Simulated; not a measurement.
# Run report: TaAgS$_{3}$, single-point calculation

TaAgS$_{3}$ (5 atoms in the cell), computed with DFT PBE, scalar-relativistic, plane waves, PAW, no spin polarisation.

Figures and captions count atoms from 1; the log counts them from 0 in places.

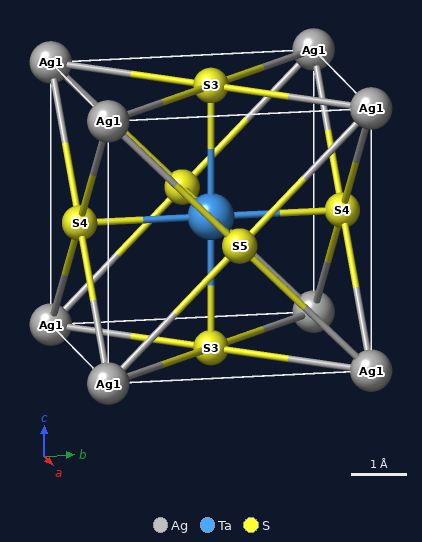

Figure 1. The structure (ball-and-stick view of the cell of the calculation, seen slightly off an axis; atoms are numbered from 1 in the order of the input). An atom can appear more than once, as a periodic image.

The input
```yaml
crystal:
  lattice:
    - [4.96, 0.0, 0.0]
    - [0.0, 4.96, 0.0]
    - [0.0, 0.0, 4.96]
  atoms:
    - { symbol: Ag, position: [0.0, 0.0, 0.0] }
    - { symbol: Ta, position: [0.5, 0.5, 0.5] }
    - { symbol: S, position: [0.5, 0.5, 0.0] }
    - { symbol: S, position: [0.5, 0.0, 0.5] }
    - { symbol: S, position: [0.0, 0.5, 0.5] }
basis:
  ecutwfc: 420
kpoints:
  mp_grid: { grid: [4, 4, 4] }
hamiltonian:
  xc: pbe
scf:
  occupations: { method: gaussian, width: 0.05 }
output:
  forces: true
  stress: true
  eigenvalues: true
```

Run on 1 thread of Intel Xeon (Granite Rapids), 144 GiB of memory available, shared host.

Command:
```bash
dft run input.yaml --threads 1 --pin off --max-ram 1228MiB --backend cpu --events-out ev --progress --plain --runs-dir out
```

Log
```
Engine: dft, x86_64-unknown-linux-gnu
Pseudopotentials: kind: paw
Pseudopotential: Ag, paw, valence charge 19, recommended cutoff 420 eV (normal), Ag.paw
Pseudopotential: Ta, paw, valence charge 13, recommended cutoff 420 eV (normal), Ta.paw
Pseudopotential: S, paw, valence charge 6, recommended cutoff 420 eV (normal), S.paw
Functional definition: PBE
  parameter kappa = 0.804
  parameter beta = 0.06672455060314922
  exchange = pbe_x(kappa = kappa, mu = beta*pi^2/3)
  correlation = pbe_c(beta = beta)
Crystal: 5 atoms, lattice volume = 122.024 Å³
Basis set: ecut = 420 eV, 2373 PW (Γ), exchange–correlation on 72×72×72 points (8 copies of the dense FFT grid, shifted against one another)
Bands: 30, of which v1, the nominal top of the filled ones, is band 25 counted from 1 (24 counted from 0)
Symmetry: 48 space group operations
Space group: Pm-3m (ITA 221), of the structure as read, at distance tolerance 5.0e-5 Å
k-points: 10 of 64
Non-local potential: Ag, projectors of the file, l = 0: 3, l = 1: 2, l = 2: 2, l = 3: 1
Non-local potential: Ta, projectors of the file, l = 0: 3, l = 1: 2, l = 2: 2, l = 3: 1
Non-local potential: S, projectors of the file, l = 0: 2, l = 1: 2, l = 2: 2
PAW form: soft (Blöchl's): semilocal exchange-correlation on the pseudo side does not see the compensation charge
PAW one-centre angular grid: Ag, 590 points (default); XC on 64 Gauss nodes
PAW one-centre angular grid: Ta, 590 points (default); XC on 64 Gauss nodes
PAW one-centre angular grid: S, 110 points (default); XC on 64 Gauss nodes
Initial density: superposition of atomic densities (neutral atoms: chi_scale 0, normalization atom), corrected by the library's trained network
Initial wavefunctions: pseudopotential atomic-orbital guess
Functional: x = pbe(κ = 0.804, μ = 0.2195149727645171), c = pbe(β = 0.06672455060314922)
SCF iter   1: F=—  HF=-20230.027047 eV  |F-HF|=—  |Δ(HF+E_count)|=         —  Δρ=4.64e-3  dr2=8.05e-2  ethr=1.77e-3  ⟨swp⟩=5.9  Hψ=1214  notcnv=0
preconditioner: auto → Resta (q_TF=auto, 2.351 Å⁻¹)  ε∞=10.5  [insulator: Δε(μ)=0.393 eV  Ē_g=6.366 eV  σ=0.050 eV  W_gap=1.00  n_scr=26 (ndim 8)  ℏωp=19.6 eV  f_vac=0.012  D(μ)=0.00/eV (n_scr^D=0)  ε∞_Penn≈10.5]
SCF iter   2: F=—  HF=-20230.013548 eV  |F-HF|=—  |Δ(HF+E_count)|=   1.35e-2  Δρ=1.41e-3  dr2=7.88e-3  ethr=1.61e-4  ⟨swp⟩=2.4  Hψ=511  notcnv=0  defer=7
SCF iter   3: F=—  HF=-20230.011909 eV  |F-HF|=—  |Δ(HF+E_count)|=   1.64e-3  Δρ=8.04e-4  dr2=3.17e-3  ethr=1.58e-5  ⟨swp⟩=1.3  Hψ=306  notcnv=0  defer=7
SCF iter   4: F=—  HF=-20230.010972 eV  |F-HF|=—  |Δ(HF+E_count)|=   9.37e-4  Δρ=2.19e-4  dr2=8.35e-5  ethr=6.33e-6  ⟨swp⟩=2.0  Hψ=417  notcnv=0  defer=7
SCF iter   5: F=—  HF=-20230.011316 eV  |F-HF|=—  |Δ(HF+E_count)|=   3.44e-4  Δρ=4.21e-5  dr2=2.69e-6  ethr=1.67e-7  ⟨swp⟩=2.0  Hψ=431  notcnv=0  defer=6
SCF iter   6: F=—  HF=-20230.011318 eV  |F-HF|=—  |Δ(HF+E_count)|=   1.49e-6  Δρ=1.28e-5  dr2=1.63e-7  ethr=5.39e-9  ⟨swp⟩=2.0  Hψ=461  notcnv=0  defer=6
SCF iter   7: F=-20230.011318 eV  HF=-20230.011318 eV  |F-HF|=1.99e-8  |Δ(HF+E_count)|=   7.94e-8  Δρ=4.94e-6  dr2=2.46e-8  ethr=2.00e-10  ⟨swp⟩=7.6  Hψ=1260  notcnv=0
SCF 1 converged in 7 iterations: F = -20230.011318 eV  dr2 = 2.46e-8
  greatest PAW one-centre occupation: 1.000 electrons in one spin orbital (limit 2), on the Ag atom at site 0 (counted from 0), in its partial waves of l = 0
```

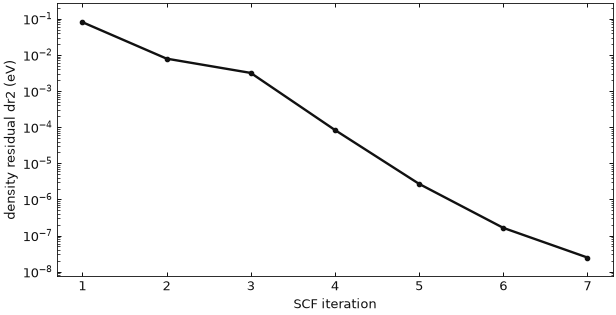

Figure 2. Convergence of the self-consistent field: density residual dr2 against the SCF iteration. The residual falls at every step.

```
SCF converged after 7 iterations
Free energy (F): -20230.011318 eV
Harris-Foulkes:  -20230.011318 eV  (|F-HF|=1.99e-8)
Internal energy: -20230.011306 eV  (E = F + TS)
E sigma→0 (E₀):  -20230.011312 eV
Entropy (-TS):   -0.000012 eV (-0.002 meV/atom)
Fermi energy:    6.845772 eV
--- Per-component energies (eV) ---
  E_band       = -663.739898
  E_kinetic    = 1203.677136
  E_local      = -4780.822782  (includes V_loc(G=0)·N_el)
  E_nonlocal   = 182.818209
  E_hartree    = 1983.125675
  E_xc         = -687.076874
  E_vxc        = -690.842092  (∫ρ·V_xc dr)
  E_paw        = -14102.854786  (= ΣΔE_a)
  E_vpaw       = -544.829800  (= ΣTr[D̂ρ^β])
  E_aug_tail   = 0.000461  (compensation charges beyond the density's cutoff)
  E_ewald      = -4028.878344
  E_smearing   = -0.000012  (= −TS)
  E_closure    = -0.000000  (closes the sum)
  Σ components = -20230.011318   (vs F -20230.011318, Δ=0.00e0)
--- Forces (eV/Å), atoms counted from 1 ---
  atom   1  Ag    -0.00000000     0.00000000    -0.00000000
  atom   2  Ta     0.00000000    -0.00000000    -0.00000000
  atom   3  S      0.00000000     0.00000000    -0.00000000
  atom   4  S      0.00000000    -0.00000000     0.00000000
  atom   5  S      0.00000000    -0.00000000     0.00000000
  max |Σ_I F_I| component: 1.60e-29 eV/Å
--- Stress (GPa, compression-positive) ---
       -7.040819       0.000000       0.000000
        0.000000      -7.040819       0.000000
        0.000000       0.000000      -7.040819
  P = ⅓ Tr σ = -7.0408 GPa (-70.408 kbar)
--- Band table (eV; the first three rows and the last of 10) ---
  k-point 0: bands = ["-83.7443", "-62.1236", "-47.2816", "-47.2816", "-47.2816", "-28.5429", "-28.5429", "-28.5429", "-6.2399", "-4.9833", "-4.9833", "3.3117", "3.3117", "3.3117", "3.7831", "3.7831", "3.7883", "3.7883", "3.7883", "5.8049", "5.8049", "5.8049", "6.1902", "6.1902", "6.1902", "6.7164", "6.7164", "6.7164", "7.1872", "8.7744"]
  k-point 1: bands = ["-83.7443", "-62.1236", "-47.2817", "-47.2817", "-47.2817", "-28.5454", "-28.5428", "-28.5428", "-6.0544", "-4.9725", "-4.9558", "2.5612", "3.2814", "3.2814", "3.6767", "3.7976", "3.8159", "3.8871", "3.8871", "4.7865", "4.9434", "4.9434", "5.7923", "6.1357", "6.1357", "6.7158", "8.1195", "8.1195", "8.1545", "8.7758"]
  k-point 2: bands = ["-83.7443", "-62.1236", "-47.2817", "-47.2816", "-47.2816", "-28.5480", "-28.5428", "-28.5428", "-5.8509", "-4.9615", "-4.9263", "1.8619", "3.2679", "3.2679", "3.5739", "3.8071", "3.8483", "4.0850", "4.1176", "4.1176", "4.2940", "4.2940", "5.7819", "6.2426", "6.2426", "6.7151", "8.7772", "9.1306", "9.1306", "9.3980"]
  k-point 9: bands = ["-83.7443", "-62.1235", "-47.2817", "-47.2817", "-47.2817", "-28.5477", "-28.5477", "-28.5477", "-4.8483", "-4.8483", "-4.8483", "0.6314", "2.4169", "2.4169", "2.7548", "2.7548", "2.7548", "3.8405", "3.8405", "3.8405", "3.8592", "3.8592", "6.9640", "6.9640", "6.9640", "7.2828", "9.5277", "9.5277", "9.5277", "13.4006"]
```

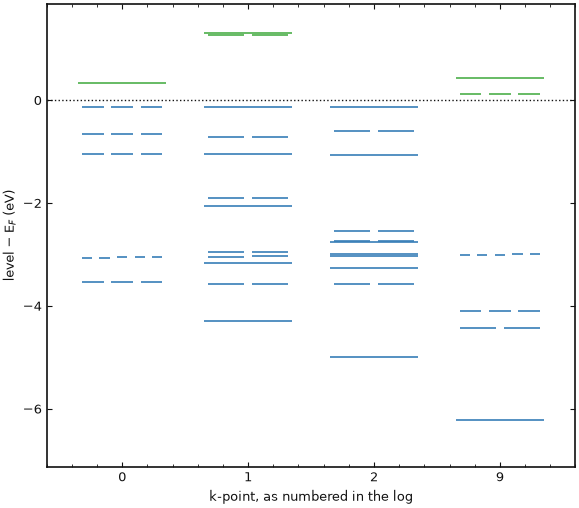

Figure 3. Kohn–Sham levels near the Fermi level (dotted) at the few k-points that the log prints; levels within 0.02 eV of each other stand side by side. The system is metallic on the full mesh.

Key numbers

| quantity | value |
| --- | --- |
| outcome | converged |
| space group (tolerance 0.01 Å) | Pm-3m (221) |
| electrons treated | 50 |
| free energy | −20230.0113 eV |
| Fermi energy | 6.846 eV |
| gap on the k-point mesh | none (metallic) |
| pressure | −7.04 GPa |
| largest force (length of the vector) | under 0.001 eV/Å |
| wall time | 1.8 s |
| peak memory | 0.42 GiB |

Spin–orbit coupling is left out, which matters for Ta. The cell is under a tension of 7.0 GPa at this level, so it is not at its equilibrium volume.
